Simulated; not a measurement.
# Hg2H2O: from a guess to a relaxed structure, part 4 of 4

Aim: relax a trial structure of Hg2H2O and see where it ends.

DFT PBE, scalar-relativistic, plane waves, PAW. The steps go on from the part before.

### Step 5. The same system, input altered

input.yaml

```yaml
crystal:
  lattice:
    - [3.345156636, 0.0, 0.0]
    - [-1.672578318, 2.8969906264, 0.0]
    - [0.0, 0.0, 7.3936170004]
  atoms:
    - { symbol: Hg, position: [0.3333333333, 0.6666666667, 0.2079303002] }
    - { symbol: Hg, position: [0.6666666667, 0.3333333333, 0.7920696998] }
    - { symbol: H, position: [0.3333333333, 0.6666666667, 0.7008020403] }
    - { symbol: H, position: [0.6666666667, 0.3333333333, 0.2991979597] }
    - { symbol: O, position: [0.0, 0.0, 0.0] }
basis:
  ecutwfc: 420
kpoints:
  mp_grid: { grid: [12, 12, 6] }
hamiltonian:
  xc: pbe
scf:
  occupations: { method: gaussian, width: 0.1 }
  convergence: { dr2_threshold: 1.0e-20 }
  max_iter: 60
output:
  forces: true
  eigenvalues: true
  stress: true
relax:
  adjacent_minimum: "off"
  f_tol: 0.01
  max_steps: 80
  cell: { stress_tol: 0.05 }
```

Command:

```
$ dft run input.yaml --threads 1 --pin off --max-ram 2048MiB --backend cpu --events-out ev --progress --plain --runs-dir out
```

Standard output, shortened:

```text
Warning: RAYON_NUM_THREADS=1 ignored (pool sized by the plan → 1); use --threads N
[...]
Pseudopotentials: kind: paw
Pseudopotential: Hg, paw, valence charge 20, recommended cutoff 420 eV (normal), Hg.paw
Pseudopotential: H, paw, valence charge 1, recommended cutoff 420 eV (normal), H.paw
Pseudopotential: O, paw, valence charge 6, recommended cutoff 420 eV (normal), O.paw
Functional definition: PBE
[...]
Crystal: 5 atoms, lattice volume = 71.651 Å³
[...]
    - [-2.925562046979398e-32, -5.942547907926907e-33, 7.8638053921959195]
  atoms:
    - { symbol: Hg, position: [0.3333333333333333, 0.6666666666666666, 0.19589290734001052] }
    - { symbol: Hg, position: [0.6666666666666666, 0.3333333333333333, 0.8041070926599893] }
    - { symbol: H, position: [0.3333333333333333, 0.6666666666666666, 0.715505235140367] }
    - { symbol: H, position: [0.6666666666666666, 0.3333333333333333, 0.28449476485963304] }
    - { symbol: O, position: [1.6322071873369656e-33, -2.5525690170451396e-34, -9.384978831783999e-20] }
```

Run time: 3.1 min. Hardware: 1 thread of Arm Neoverse V2, shared host; peak memory 0.45 GiB.

### Step 6. A look at that input

This run ends as converged. That alone doesn't make the input a sound one.

Look at the input: scf.convergence.dr2_threshold is 1.0e-20. The risk: threshold needlessly tight. No harm here: the energy lies within 1 meV an atom of the sound run's.

To undo it: delete scf.convergence.dr2_threshold (the default then holds).

| run | ending | energy change | pressure (GPa) | gap (eV) | force (eV/Å) | cycles | time |
| --- | --- | --- | --- | --- | --- | --- | --- |
| step 4 | converged | 0 | 0.0 | 0.00 | 0.00 | - | 2.2 min |
| altered | converged | 0.0 meV/atom | 0.0 | 0.00 | 0.00 | - | 3.1 min |

With the changed convergence setting the energy agrees within 0.5 meV/atom. Cost: 3.1 min against 2.2 min.

### Step 7. Relaxation repeated from the relaxed cell

input.yaml

```yaml
crystal:
  lattice:
    - [3.3404683725, 0.0, 0.0]
    - [-1.6702341862, 2.8929304711, 0.0]
    - [0.0, 0.0, 7.8634096436]
  atoms:
    - { symbol: Hg, position: [0.3333333333, 0.6666666667, 0.1959026326] }
    - { symbol: Hg, position: [0.6666666667, 0.3333333333, 0.8040973674] }
    - { symbol: H, position: [0.3333333333, 0.6666666667, 0.7154921747] }
    - { symbol: H, position: [0.6666666667, 0.3333333333, 0.2845078253] }
    - { symbol: O, position: [0.0, 0.0, 0.0] }
basis:
  ecutwfc: 420
kpoints:
  mp_grid: { grid: [12, 12, 6] }
hamiltonian:
  xc: pbe
scf:
  occupations: { method: gaussian, width: 0.1 }
output:
  forces: true
  stress: true
  eigenvalues: true
  write_density: true
  write_potential: true
  elf: true
  volumetric_format: npy
relax:
  adjacent_minimum: "off"
  f_tol: 0.01
  max_steps: 80
  cell: { stress_tol: 0.05 }
```

Command:

```
$ dft run input.yaml --threads 1 --pin off --max-ram 2048MiB --backend cpu --events-out ev --progress --plain --runs-dir out
```

Standard output, shortened:

```text
Warning: RAYON_NUM_THREADS=1 ignored (pool sized by the plan → 1); use --threads N
[...]
[... 5 set-up lines as earlier in the session ...]
[...]
Crystal: 5 atoms, lattice volume = 75.990 Å³
[...]
  cell:  # Å, volume = 75.9900 Å³
    - [3.340468372486456, -2.8867566961708708e-11, 0.0]
    - [-1.670234186218228, 2.8929304711261636, 0.0]
    - [0.0, 0.0, 7.8634096436]
  atoms:
    - { symbol: Hg, position: [0.33333333333333337, 0.6666666666666667, 0.19590263259999996] }
    - { symbol: Hg, position: [0.6666666666666667, 0.3333333333333334, 0.8040973673999999] }
    - { symbol: H, position: [0.33333333333333337, 0.6666666666666667, 0.7154921747] }
    - { symbol: H, position: [0.6666666666666667, 0.3333333333333334, 0.2845078253] }
    - { symbol: O, position: [0.0, 0.0, 0.0] }
```

Wall time 18 s (1 thread of Arm Neoverse V2, shared host); peak memory 0.45 GiB.

The steps of the relaxation:

| step | E - E(step 1) (eV/cell) | largest force component (eV/Å) | pressure (GPa) | volume (Å³) |
| --- | --- | --- | --- | --- |
| 1 | 0.0000 | 0.0012 | 0.01 | 75.99 |
| 2 | 0.0000 | 0.0012 | 0.01 | 75.99 |

Step 1 is the start. Step 2 repeats the geometry before it on a plane-wave basis chosen anew for that cell, so its energy need not be comparable with the rows above.

|  | before | after | change |
| --- | --- | --- | --- |
| a (Å) | 3.340 | 3.340 | 0.0 % |
| b (Å) | 3.340 | 3.340 | 0.0 % |
| c (Å) | 7.863 | 7.863 | 0.0 % |
| volume (Å³/atom) | 15.20 | 15.20 | 0.0 % |
| shortest distance (Å) | 2.051 | 2.051 | 0.0 % |
| space group (0.01 Å) | P-3m1 | P-3m1 | same |

The run keeps the 12 symmetry operations of the start, so it could not have lowered the symmetry.

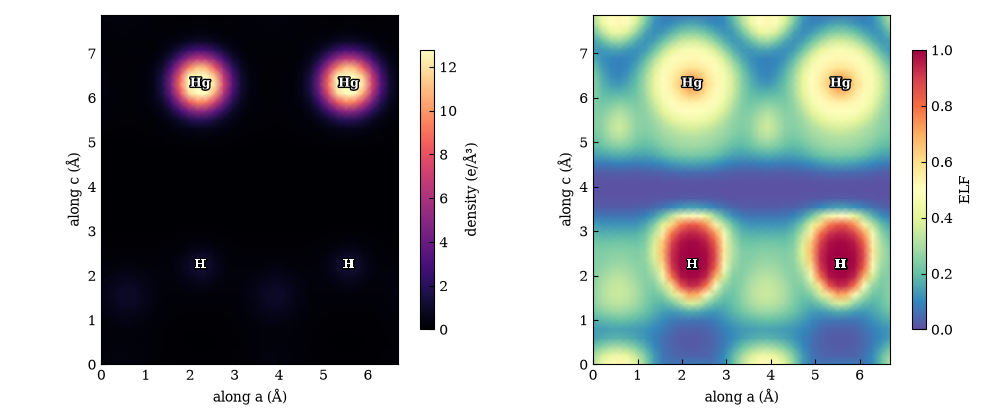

Density (left) and ELF (right) in a lattice plane of the grid's cell (edges 3.34 and 7.86 Å, at 0.333 of the third edge), which holds Hg and H. Only atoms in the plane are labelled; the density scale stops at 12.77 e/Å³. Both are smooth fields of the valence electrons: close to the nuclei they are not physical.

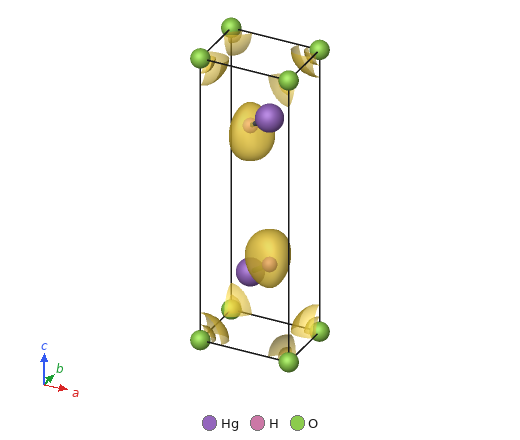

Surface of ELF = 0.76, drawn in one cell.

Outside the cores ELF peaks at 1.00 at H; 0.82 in the shell around O, 0.6 Å from O.

### Step 8. Summary of results

This closing draws on all 4 parts. Changes of volume or cell count from the first structure of part 1.

| quantity | value |
| --- | --- |
| symmetry at the end (tolerance 0.05 Å) | space group P-3m1 (No. 164) |
| conventional cell | a = 3.340 Å, b = 3.340 Å, c = 7.863 Å, α = 90.00°, β = 90.00°, γ = 120.00° |
| volume | 15.20 Å³/atom |
| energy over the elements (uncorrected; H, N, O, F and Cl as molecules) | +0.32 eV/atom |
| gap on the mesh | none (metal) |

The space group P-3m1 (No. 164) is kept, and the volume per atom grows by 2.4 % from the first guess. The formation energy is positive, so the separate elements lie lower. No finished test with a distortion of lower symmetry is shown, so the end may be a saddle point. The runs treat Hg without spin-orbit coupling. Layers here are held mostly by dispersion, which this level lacks, so their spacing and the stiffness across them are unreliable there.
